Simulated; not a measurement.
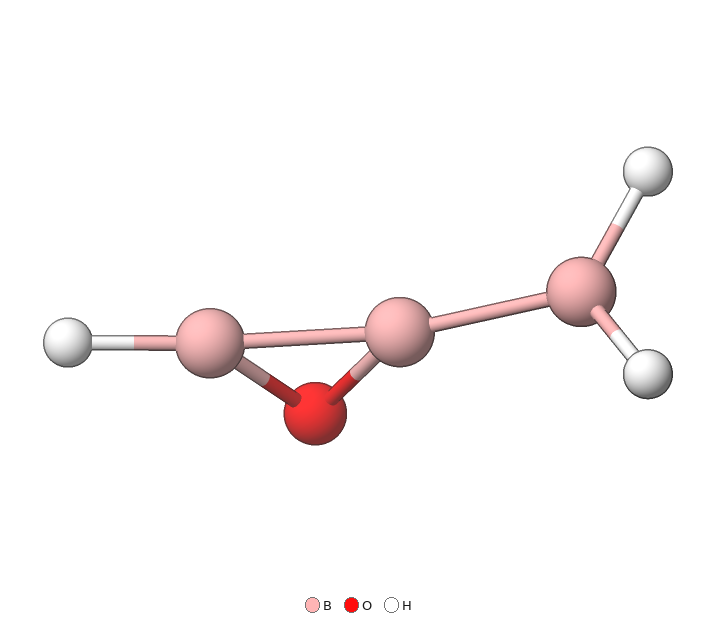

The picture shows the input geometry.

The calculation was set up as follows.

```yaml
crystal:
  periodic: [false, false, false]
  atoms:
    - {symbol: B, position_ang: [-1.081293, 0.916098, -0.477629]}
    - {symbol: B, position_ang: [0.037317, -0.139669, 0.052118]}
    - {symbol: B, position_ang: [1.397584, -0.859234, 0.449070]}
    - {symbol: O, position_ang: [0.163748, -1.410879, 0.616706]}
    - {symbol: H, position_ang: [-1.408559, 0.946411, -1.628501]}
    - {symbol: H, position_ang: [-1.520829, 1.765800, 0.241637]}
    - {symbol: H, position_ang: [2.473132, -1.286627, 0.700900]}
basis:
  gaussian: {orbitals: def2-SVP}
hamiltonian: {xc: {name: revPBE}, dispersion: d3bjatm}
md: {timestep: 0.5 fs, n_steps: 30, ensemble: nvt_nose_hoover, temperature: 700, initial_velocities: maxwell_boltzmann, seed: 231}
```

It was started with:

```sh
dft run in.yaml --threads 2 --pin off --events-out ev --progress --plain --max-ram 4352MiB
```

What the program printed (its end):

```
mean field -4119.36267052 eV, -151.3837859375 hartree, gradient 2.2e-5 eV, S^2 0.000000; 1 other end points of the search recorded, 0 dependent functions left out
the calculation of the forces begins
reference -4119.36271261 eV, -151.3837874842 hartree; 13, 13 occupied and 58, 58 virtual orbitals, 779 factors
md step    30: t =    15.00 fs  T =   450.6 K  F+E_penalty+E_count = -4119.59594906 eV  E_kin = 0.291201 eV  conserved = -4119.30661512 eV  (27 SCF iters, 3 dispersion substeps)
Total energy: -4119.59599115 eV, -151.3923603123 hartree
Atom 0 at    -1.078971     0.920894    -0.435651 Å, force    -1.017933     0.176276    -1.098470 eV/Å
Atom 1 at     0.091605    -0.128753    -0.079731 Å, force    -0.137222    -0.923653     1.023759 eV/Å
Atom 2 at     1.395005    -0.848229     0.486760 Å, force     0.813936    -0.824454     0.447029 eV/Å
Atom 3 at     0.132420    -1.434513     0.628638 Å, force     1.027242     1.399398    -0.578916 eV/Å
Atom 4 at    -1.655166     0.870208    -1.555255 Å, force     0.376645     0.232776     0.675604 eV/Å
Atom 5 at    -1.441415     1.782787     0.356610 Å, force     0.076663    -0.114374    -0.106029 eV/Å
Atom 6 at     2.558120    -1.138808     0.882900 Å, force    -1.139333     0.054031    -0.362977 eV/Å
Dipole moment:     0.111618    -0.005672    -0.005962 e Å
```

The calculation finished and met its thresholds.

Timing: the run behind this (7 atoms in its input) took 26 s of wall time on 2 threads of Arm Neoverse V1. The host was shared, and the program was a development build.
